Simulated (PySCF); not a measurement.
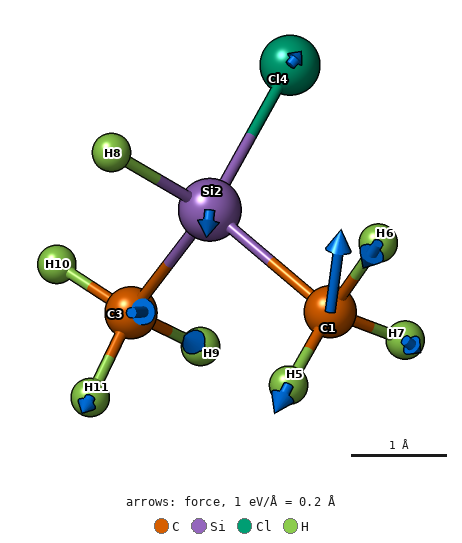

Starting geometry of C₂H₇ClSi with the computed forces as blue arrows. Style: ball-and-stick. Shown from a free direction.

The start comes from GFN2-xTB. Its atoms were then displaced at random by about 0.03 Å.

Method: PySCF, PBE0-D3(BJ)/def2-SVP geometry optimisation, gas phase. 

Is this structure relaxed? If not, where do the atoms go?

Answer. It isn't relaxed: the largest force vector, on C1, is 4.66 eV/Å. The final displacements follow the starting forces only in part (cosine between the two patterns 0.63). The atom that moves furthest after the best rigid fit is C1 (0.093 Å). Largest moves by element: C 0.093 Å, Cl 0.089 Å, H 0.059 Å, Si 0.056 Å. Near-neighbour distances that change, for instance: C1–H6 1.187 → 1.100 Å, C3–H9 1.175 → 1.101 Å, Si2–Cl4 2.029 → 2.085 Å, C1–H5 1.052 → 1.102 Å. Bond angles that change, for instance: H9–C3–H10 100.9° → 108.3°, H5–C1–H7 115.4° → 108.2°, Si2–C1–H6 105.4° → 110.9°. The energy falls by 0.431 eV in 4 geometry steps. The run took 14 s on 1 thread of Intel(R) Xeon(R) Platinum 8375C CPU @ 2.90GHz, on a shared host.
